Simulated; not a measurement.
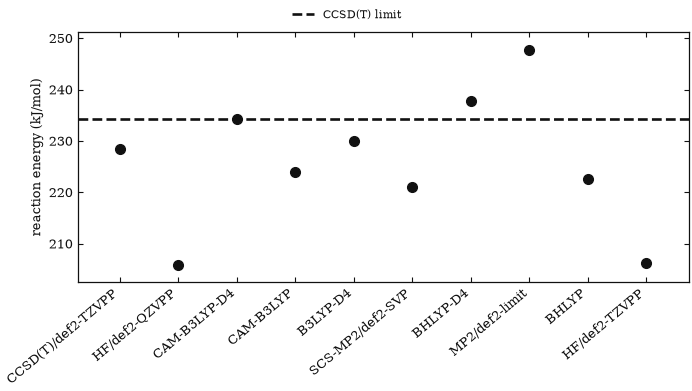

Electronic reaction energy of C₂H₁₀Si₂ (C[SiH](C)[SiH3]) → CH₆Si (C[SiH3]) + CH₄Si (C[SiH]) [singlet] (SMILES in brackets) at several levels (functionals in def2-TZVPP unless a basis is named), isolated molecules at PBE0-D4 triple-zeta geometries, minima by their frequencies, no zero-point or thermal terms. The line is frozen-core CCSD(T) at the basis limit (MP2 extrapolated from triple and quadruple zeta, plus CCSD(T) less MP2 in a smaller set). No dispersion term is added to CAM-B3LYP and BHLYP. The distance of CCSD(T)/def2-TZVPP and SCS-MP2/def2-SVP to the limit includes basis error. The limit lies 5.7 kJ/mol from CCSD(T)/def2-TZVPP, so the line itself is uncertain by a part of that.

**What do zero-point energy and temperature add?**

Zero-point change −11.6 kJ/mol; at 298.15 K and 1 bar the CCSD(T) limit plus thermal terms gives an enthalpy of reaction of 224.6 and a free energy of 179.7 kJ/mol (harmonic PBE0-D4 modes, ideal gas).

**Which level comes closest to the line (CCSD(T) limit), and which misses most?**

Closest CAM-B3LYP-D4 (234.3 kJ/mol), against 234.2 kJ/mol; farthest HF/def2-QZVPP (205.8 kJ/mol).
